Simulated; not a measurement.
## Run report: CAlClFNO (charge +1), geometry relaxation

The run: geometry relaxation of CAlClFNO, charge +1, multiplicity 2. Method and program: wB97X-V/def2-SVP, UKS.

The geometry comes from this level: PBE0-D4/def2-TZVP. Figures and captions count atoms from 1; the log counts them from 0 in places.

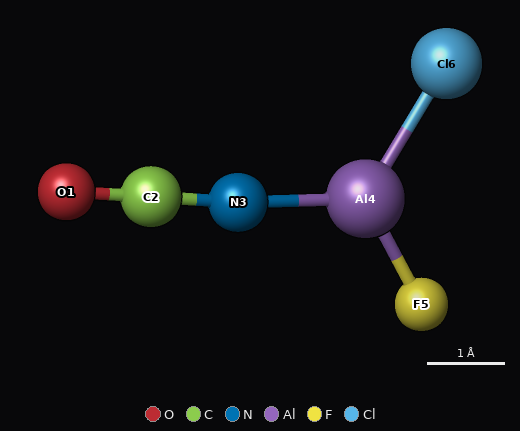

Fig. 1: The starting structure (ball-and-stick view, seen at an oblique angle; atoms are numbered from 1 in the order of the input). Sticks mark near contacts. Bond lengths as drawn: Al–Cl 2.06 Å, Al–F 1.63 Å, Al–N 1.74 Å, C–N 1.20 Å and C–O 1.16 Å.

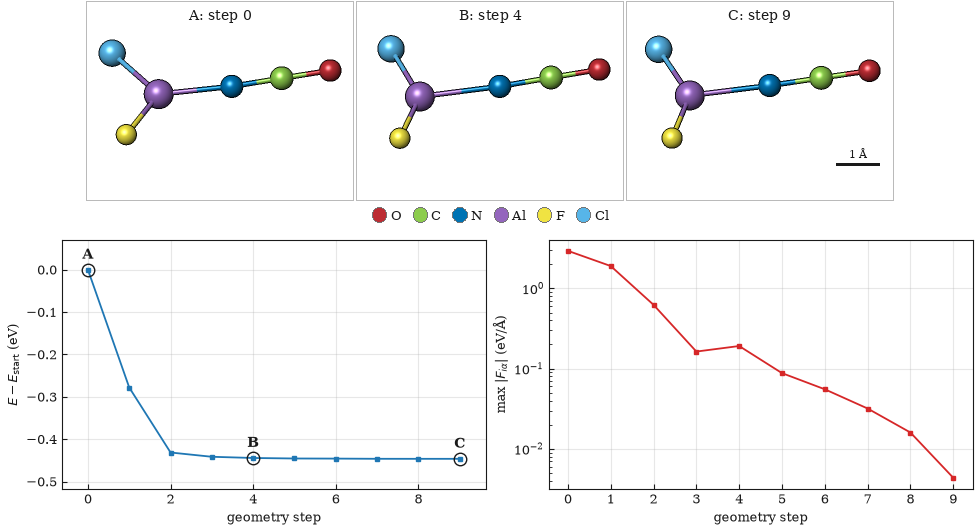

Fig. 2: Frames of the relaxation (ball-and-stick view, seen at a tilt) above the curves, on which the letters mark them (the first geometry is step 0 here and step 1 in the log).

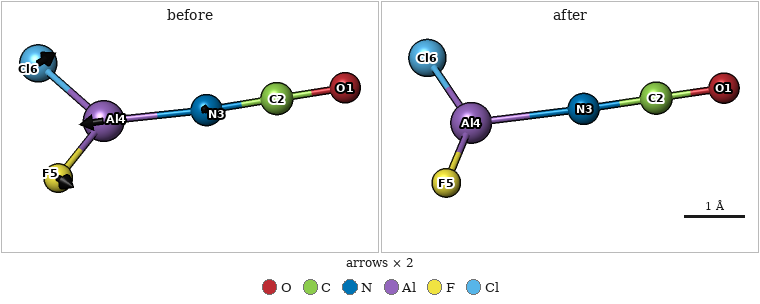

Fig. 3: Before (left) and after (right) the relaxation, at one scale (ball-and-stick view, seen at a tilt). The black arrows give the displacements, magnified 2 times. The energy falls by 0.446 eV in 9 geometry steps. The largest force component goes from 2.9 to 0.0044 eV/Å. The largest move after the best rigid fit is that of Al4, 0.21 Å. By element the largest moves are Al 0.21 Å, F 0.21 Å, Cl 0.20 Å, N 0.06 Å, O 0.02 Å, C 0.02 Å. Among the contacts that change: N3–Al4 1.741 → 1.905 Å, Al4–Cl6 2.064 → 2.025 Å, C2–N3 1.197 → 1.231 Å, O1–C2 1.162 → 1.152 Å. Among the angles that change: F5–Al4–Cl6 119.4° → 143.5°, N3–Al4–Cl6 121.4° → 108.8°, N3–Al4–F5 119.2° → 107.7°. (Atoms are counted from 1 in the order of the input.)

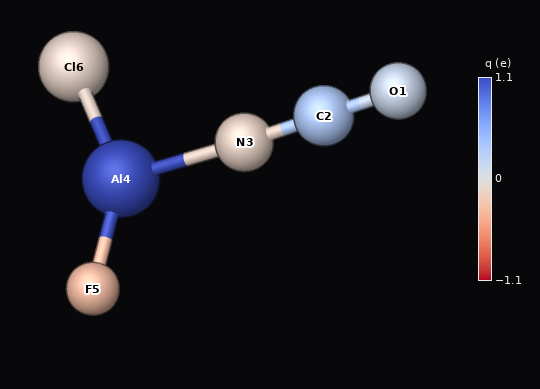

Fig. 4: Mulliken charges, as the colour of each atom (ball-and-stick view, seen at a tilt; atoms are numbered from 1 in the order of the input). By element: O +0.14, C +0.31, N −0.12, Al +1.09, F −0.32 and Cl −0.10 e.

The input and output of the run follow.

## Input file
```yaml
crystal:
  periodic: [false, false, false]
  atoms:
    - symbol: O
      position_ang: [-1.726000, -0.301300, 2.353900]
    - symbol: C
      position_ang: [-1.034500, -0.244700, 1.421600]
    - symbol: N
      position_ang: [-0.321400, -0.196300, 0.461800]
    - symbol: Al
      position_ang: [0.694800, 0.033100, -0.933400]
    - symbol: F
      position_ang: [1.379200, -1.268200, -1.642400]
    - symbol: Cl
      position_ang: [1.050000, 1.913400, -1.707800]
basis:
  gaussian: {orbitals: def2-SVP}
total_charge: 1
magnetization: {spin_polarized: true, initial_magnetization: 1}
hamiltonian: {xc: {name: wB97X-V}}
relax: {}
```

Launch command:
```bash
dft run in.yaml --threads 1 --pin off --max-ram 3480MiB --events-out events.jsonl --progress --plain --runs-dir runs
```

## Output
```
The last accepted step is kept in runs//last_step.txt (removed where the run ends without a failure and the disk answers)
Functional definition: wB97X-V
  name "wB97X-V"
  parameter omega = 0.3/bohr
  parameter cx = 0.167
  parameter cx1 = 0.603
  parameter cx2 = 1.194
  parameter css0 = 0.556
  parameter css1 = -0.257
  parameter cos0 = 1.219
  parameter cos1 = -1.850
  parameter b = 6.0
  parameter c = 0.01
  exchange = spin_sum(e_x_unif_sr(omega)*poly(b97_u_x, 1 - cx, cx1, cx2)) + cx*exact_x_sr(omega) + exact_x_lr(omega)
  correlation = spin_sum(e_c_pw_same_spin*poly(b97_u_same, css0, css1))
      + integral(e_c_pw_opposite_spin*poly(b97_u_opposite, cos0, cos1)) + vv10(b, c)
934 factors; integrals over basis functions are off by at most 3.1e-4 eV
249 factors; integrals over basis functions are off by at most 1.1e-6 eV
mean field evaluation 1: about -26375.2208 eV, gradient 5.4e1 eV
mean field evaluation 2: about -26366.8647 eV, gradient 7.4e1 eV
mean field evaluation 4: about -26386.7688 eV, gradient 5.9e0 eV
mean field evaluation 8: about -26387.1070 eV, gradient 6.7e-1 eV
mean field evaluation 16: about -26387.1754 eV, gradient 1.7e-2 eV
mean field evaluation 32: about -26387.1754 eV, gradient 3.6e-4 eV
mean field evaluation 64: about -26387.0430 eV, gradient 1.9e0 eV
mean field -26387.17541041 eV, -969.7108104628 hartree, gradient 4.7e-7 eV, S^2 0.773498; 6 other end points of the search recorded, 0 dependent functions left out
the calculation of the forces begins
reference -26387.17540877 eV, -969.7108104023 hartree; 30, 29 occupied and 62, 63 virtual orbitals, 934 factors
relax step   1: F+E_penalty+E_count = -26387.17541041 eV  Δ(F+E_penalty+E_count) = +0.000e0 eV  max|allowed force component| = 2.940e0 eV/Å  Δτ_max = 0.0000 Å  (206 SCF iters, accepted)
these checks for a lower state are left out or cut short: starts, cluster_reference, orbital_swaps, neighbouring_geometries, increment
934 factors; integrals over basis functions are off by at most 3.1e-4 eV
249 factors; integrals over basis functions are off by at most 1.1e-6 eV
mean field -26387.45346478 eV, -969.7210287722 hartree, gradient 1.0e-5 eV, S^2 0.772140; 0 other end points of the search recorded, 0 dependent functions left out
the calculation of the forces begins
reference -26387.45346312 eV, -969.7210287113 hartree; 30, 29 occupied and 62, 63 virtual orbitals, 934 factors
relax step   2: F+E_penalty+E_count = -26387.45346478 eV  Δ(F+E_penalty+E_count) = -2.781e-1 eV  max|allowed force component| = 1.901e0 eV/Å  Δτ_max = 0.1207 Å  (72 SCF iters, accepted)
these checks for a lower state are left out or cut short: starts, cluster_reference, orbital_swaps, neighbouring_geometries, increment
934 factors; integrals over basis functions are off by at most 3.0e-4 eV
249 factors; integrals over basis functions are off by at most 1.1e-6 eV
mean field -26387.60672882 eV, -969.7266611220 hartree, gradient 6.9e-6 eV, S^2 0.769457; 0 other end points of the search recorded, 0 dependent functions left out
the calculation of the forces begins
reference -26387.60672717 eV, -969.7266610614 hartree; 30, 29 occupied and 62, 63 virtual orbitals, 934 factors
relax step   3: F+E_penalty+E_count = -26387.60672882 eV  Δ(F+E_penalty+E_count) = -1.533e-1 eV  max|allowed force component| = 6.242e-1 eV/Å  Δτ_max = 0.1763 Å  (65 SCF iters, accepted)
these checks for a lower state are left out or cut short: starts, cluster_reference, orbital_swaps, neighbouring_geometries, increment
934 factors; integrals over basis functions are off by at most 3.1e-4 eV
249 factors; integrals over basis functions are off by at most 1.1e-6 eV
mean field evaluation 96: about -26387.6168 eV, gradient 2.1e-4 eV
mean field -26387.61682498 eV, -969.7270321488 hartree, gradient 1.0e-5 eV, S^2 0.770868; 0 other end points of the search recorded, 0 dependent functions left out
the calculation of the forces begins
reference -26387.61682332 eV, -969.7270320881 hartree; 30, 29 occupied and 62, 63 virtual orbitals, 934 factors
relax step   4: F+E_penalty+E_count = -26387.61682498 eV  Δ(F+E_penalty+E_count) = -1.010e-2 eV  max|allowed force component| = 1.633e-1 eV/Å  Δτ_max = 0.0334 Å  (71 SCF iters, accepted)
these checks for a lower state are left out or cut short: starts, cluster_reference, orbital_swaps, neighbouring_geometries, increment
934 factors; integrals over basis functions are off by at most 3.2e-4 eV
249 factors; integrals over basis functions are off by at most 1.1e-6 eV
mean field -26387.61965479 eV, -969.7271361426 hartree, gradient 5.5e-6 eV, S^2 0.771443; 0 other end points of the search recorded, 0 dependent functions left out
the calculation of the forces begins
reference -26387.61965314 eV, -969.7271360818 hartree; 30, 29 occupied and 62, 63 virtual orbitals, 934 factors
relax step   5: F+E_penalty+E_count = -26387.61965479 eV  Δ(F+E_penalty+E_count) = -2.830e-3 eV  max|allowed force component| = 1.915e-1 eV/Å  Δτ_max = 0.0330 Å  (73 SCF iters, accepted)
these checks for a lower state are left out or cut short: starts, cluster_reference, orbital_swaps, neighbouring_geometries, increment
934 factors; integrals over basis functions are off by at most 3.1e-4 eV
249 factors; integrals over basis functions are off by at most 1.1e-6 eV
mean field -26387.62087661 eV, -969.7271810435 hartree, gradient 7.9e-6 eV, S^2 0.771364; 0 other end points of the search recorded, 0 dependent functions left out
the calculation of the forces begins
reference -26387.62087495 eV, -969.7271809827 hartree; 30, 29 occupied and 62, 63 virtual orbitals, 934 factors
relax step   6: F+E_penalty+E_count = -26387.62087661 eV  Δ(F+E_penalty+E_count) = -1.222e-3 eV  max|allowed force component| = 8.794e-2 eV/Å  Δτ_max = 0.0126 Å  (73 SCF iters, accepted)
these checks for a lower state are left out or cut short: starts, cluster_reference, orbital_swaps, neighbouring_geometries, increment
934 factors; integrals over basis functions are off by at most 3.1e-4 eV
249 factors; integrals over basis functions are off by at most 1.1e-6 eV
mean field evaluation 128: about -26387.6211 eV, gradient 2.1e-5 eV
mean field -26387.62112027 eV, -969.7271899980 hartree, gradient 3.2e-7 eV, S^2 0.771341; 0 other end points of the search recorded, 0 dependent functions left out
the calculation of the forces begins
reference -26387.62111862 eV, -969.7271899372 hartree; 30, 29 occupied and 62, 63 virtual orbitals, 934 factors
relax step   7: F+E_penalty+E_count = -26387.62112027 eV  Δ(F+E_penalty+E_count) = -2.437e-4 eV  max|allowed force component| = 5.531e-2 eV/Å  Δτ_max = 0.0089 Å  (110 SCF iters, accepted)
these checks for a lower state are left out or cut short: starts, cluster_reference, orbital_swaps, neighbouring_geometries, increment
934 factors; integrals over basis functions are off by at most 3.1e-4 eV
249 factors; integrals over basis functions are off by at most 1.1e-6 eV
mean field -26387.62158420 eV, -969.7272070470 hartree, gradient 5.4e-6 eV, S^2 0.771389; 0 other end points of the search recorded, 0 dependent functions left out
the calculation of the forces begins
reference -26387.62158254 eV, -969.7272069861 hartree; 30, 29 occupied and 62, 63 virtual orbitals, 934 factors
relax step   8: F+E_penalty+E_count = -26387.62158420 eV  Δ(F+E_penalty+E_count) = -4.639e-4 eV  max|allowed force component| = 3.185e-2 eV/Å  Δτ_max = 0.0277 Å  (71 SCF iters, accepted)
these checks for a lower state are left out or cut short: starts, cluster_reference, orbital_swaps, neighbouring_geometries, increment
934 factors; integrals over basis functions are off by at most 3.1e-4 eV
249 factors; integrals over basis functions are off by at most 1.1e-6 eV
mean field -26387.62164502 eV, -969.7272092823 hartree, gradient 5.7e-6 eV, S^2 0.771335; 0 other end points of the search recorded, 0 dependent functions left out
the calculation of the forces begins
reference -26387.62164337 eV, -969.7272092214 hartree; 30, 29 occupied and 62, 63 virtual orbitals, 934 factors
relax step   9: F+E_penalty+E_count = -26387.62164502 eV  Δ(F+E_penalty+E_count) = -6.083e-5 eV  max|allowed force component| = 1.599e-2 eV/Å  Δτ_max = 0.0106 Å  (62 SCF iters, accepted)
these checks for a lower state are left out or cut short: starts, cluster_reference, orbital_swaps, neighbouring_geometries, increment
934 factors; integrals over basis functions are off by at most 3.1e-4 eV
249 factors; integrals over basis functions are off by at most 1.1e-6 eV
mean field evaluation 160: about -26387.6217 eV, gradient 1.7e-5 eV
mean field -26387.62166442 eV, -969.7272099949 hartree, gradient 3.0e-7 eV, S^2 0.771367; 0 other end points of the search recorded, 0 dependent functions left out
the calculation of the forces begins
reference -26387.62166276 eV, -969.7272099341 hartree; 30, 29 occupied and 62, 63 virtual orbitals, 934 factors
relax step  10: F+E_penalty+E_count = -26387.62166442 eV  Δ(F+E_penalty+E_count) = -1.939e-5 eV  max|allowed force component| = 4.366e-3 eV/Å  Δτ_max = 0.0047 Å  (104 SCF iters, accepted)
934 factors; integrals over basis functions are off by at most 3.1e-4 eV
249 factors; integrals over basis functions are off by at most 1.1e-6 eV
mean field evaluation 192: about -26387.6217 eV, gradient 7.1e-4 eV
mean field -26387.62166442 eV, -969.7272099949 hartree, gradient 3.0e-7 eV, S^2 0.771367; 3 other end points of the search recorded, 0 dependent functions left out
the calculation of the forces begins
reference -26387.62166276 eV, -969.7272099341 hartree; 30, 29 occupied and 62, 63 virtual orbitals, 934 factors
Total energy: -26387.62166276 eV, -969.7272099341 hartree
Atom 0 at    -1.713121    -0.305407     2.337604 Å, force    -0.001897    -0.001346     0.002750 eV/Å
Atom 1 at    -1.030194    -0.228728     1.413112 Å, force     0.002845     0.001333    -0.003797 eV/Å
Atom 2 at    -0.299678    -0.150344     0.424836 Å, force    -0.000138     0.000446    -0.000232 eV/Å
Atom 3 at     0.820553     0.046458    -1.103911 Å, force    -0.003192    -0.000150     0.004366 eV/Å
Atom 4 at     1.325442    -1.438496    -1.542082 Å, force     0.001307    -0.000836    -0.001582 eV/Å
Atom 5 at     0.939099     2.012517    -1.575859 Å, force     0.001075     0.000553    -0.001506 eV/Å
Dipole moment:    -0.448069    -0.133579     0.620140 e Å
```

## Trajectory as extended XYZ (Å, eV, eV/Å), 10 frames, from step=1 to step=10
```
6
Properties=species:S:1:pos:R:3:forces:R:3 step=1 energy=-26387.17541
O    -1.7260   -0.3013    2.3539    0.3335   0.0298  -0.4499
C    -1.0345   -0.2447    1.4216   -1.9578  -0.1979   2.6459
N    -0.3214   -0.1963    0.4618    0.0778   0.0391  -0.1081
Al    0.6948    0.0331   -0.9334    2.1270   0.6002  -2.9403
F     1.3792   -1.2682   -1.6424   -0.2053  -0.2648   0.3172
Cl    1.0500    1.9134   -1.7078   -0.3753  -0.2063   0.5352
6
Properties=species:S:1:pos:R:3:forces:R:3 step=2 energy=-26387.45346
O    -1.7249   -0.2758    2.3486    0.3219   0.0344  -0.4352
C    -1.0362   -0.2234    1.4205   -0.7272  -0.0707   0.9826
N    -0.3073   -0.1810    0.4403   -0.5366  -0.0663   0.7278
Al    0.7437    0.0105   -0.9958    1.3771   0.3826  -1.9009
F     1.3883   -1.3453   -1.6420   -0.2112  -0.0309   0.2868
Cl    0.9786    1.9509   -1.6180   -0.2241  -0.2491   0.3389
6
Properties=species:S:1:pos:R:3:forces:R:3 step=3 energy=-26387.60673
O    -1.7116   -0.2437    2.3242   -0.4670  -0.0119   0.6242
C    -1.0298   -0.1930    1.4070    0.3317   0.0392  -0.4478
N    -0.2944   -0.1552    0.4206    0.0824  -0.1618  -0.0801
Al    0.8205   -0.0071   -1.0909    0.2156  -0.2288  -0.2714
F     1.3860   -1.4492   -1.6251   -0.1800   0.3390   0.1964
Cl    0.8714    1.9842   -1.4820    0.0174   0.0243  -0.0211
6
Properties=species:S:1:pos:R:3:forces:R:3 step=4 energy=-26387.61683
O    -1.7146   -0.2519    2.3374    0.0621   0.0240  -0.0852
C    -1.0317   -0.2034    1.4108    0.0504  -0.0138  -0.0676
N    -0.2987   -0.1666    0.4185   -0.1175  -0.0863   0.1535
Al    0.8147    0.0057   -1.1081    0.1205  -0.0153  -0.0790
F     1.3788   -1.4450   -1.6017   -0.1114   0.1633   0.0876
Cl    0.8936    1.9973   -1.5032   -0.0041  -0.0720  -0.0092
6
Properties=species:S:1:pos:R:3:forces:R:3 step=5 energy=-26387.61965
O    -1.7223   -0.2625    2.3351    0.1389   0.0243  -0.1915
C    -1.0311   -0.2140    1.4124   -0.0455  -0.0424   0.0714
N    -0.2911   -0.1750    0.4269   -0.0604   0.0053   0.1034
Al    0.8359    0.0245   -1.0958   -0.0517   0.0055  -0.0374
F     1.3491   -1.4400   -1.5903   -0.0006   0.0238   0.0418
Cl    0.9017    2.0031   -1.5347    0.0194  -0.0165   0.0123
6
Properties=species:S:1:pos:R:3:forces:R:3 step=6 energy=-26387.62088
O    -1.7176   -0.2662    2.3354    0.0637   0.0166  -0.0879
C    -1.0301   -0.2167    1.4113   -0.0351  -0.0407   0.0537
N    -0.2944   -0.1752    0.4241   -0.0175   0.0206   0.0252
Al    0.8257    0.0277   -1.1023   -0.0156   0.0020  -0.0021
F     1.3490   -1.4388   -1.5779   -0.0020  -0.0029   0.0128
Cl    0.9095    2.0052   -1.5369    0.0065   0.0044  -0.0017
6
Properties=species:S:1:pos:R:3:forces:R:3 step=7 energy=-26387.62112
O    -1.7169   -0.2750    2.3359    0.0400   0.0106  -0.0553
C    -1.0303   -0.2186    1.4119   -0.0273  -0.0222   0.0404
N    -0.2957   -0.1670    0.4247   -0.0007  -0.0014   0.0056
Al    0.8250    0.0302   -1.1023   -0.0156   0.0084  -0.0011
F     1.3452   -1.4391   -1.5724   -0.0036  -0.0043   0.0143
Cl    0.9148    2.0055   -1.5440    0.0072   0.0088  -0.0040
6
Properties=species:S:1:pos:R:3:forces:R:3 step=8 energy=-26387.62158
O    -1.7140   -0.2957    2.3368    0.0047  -0.0029  -0.0051
C    -1.0298   -0.2262    1.4124   -0.0245   0.0034   0.0319
N    -0.2986   -0.1548    0.4248    0.0228  -0.0068  -0.0314
Al    0.8207    0.0409   -1.1043   -0.0089   0.0277   0.0126
F     1.3320   -1.4386   -1.5507    0.0042  -0.0218  -0.0040
Cl    0.9318    2.0104   -1.5653    0.0017   0.0004  -0.0039
6
Properties=species:S:1:pos:R:3:forces:R:3 step=9 energy=-26387.62164
O    -1.7138   -0.3019    2.3379   -0.0032  -0.0038   0.0049
C    -1.0305   -0.2285    1.4135    0.0114   0.0054  -0.0159
N    -0.2995   -0.1527    0.4251   -0.0120  -0.0019   0.0160
Al    0.8199    0.0451   -1.1029    0.0104  -0.0101  -0.0120
F     1.3281   -1.4376   -1.5459   -0.0056   0.0099   0.0059
Cl    0.9378    2.0116   -1.5739   -0.0010   0.0004   0.0012
6
Properties=species:S:1:pos:R:3:forces:R:3 step=10 energy=-26387.62166
O    -1.7131   -0.3054    2.3376   -0.0019  -0.0013   0.0027
C    -1.0302   -0.2287    1.4131    0.0028   0.0013  -0.0038
N    -0.2997   -0.1503    0.4248   -0.0001   0.0004  -0.0002
Al    0.8206    0.0465   -1.1039   -0.0032  -0.0001   0.0044
F     1.3254   -1.4385   -1.5421    0.0013  -0.0008  -0.0016
Cl    0.9391    2.0125   -1.5759    0.0011   0.0006  -0.0015
```

## Key numbers

```csv
quantity,value
outcome,converged
total energy,−969.727210 hartree
basis functions,92
largest force,0.005 eV/Å
⟨S²⟩,0.771
SCF solution under orbital rotations,stable
hardware,"1 thread of Arm Neoverse V1, 24 GiB of memory available, shared host"
wall time,6.8 min
peak memory,0.46 GiB
```
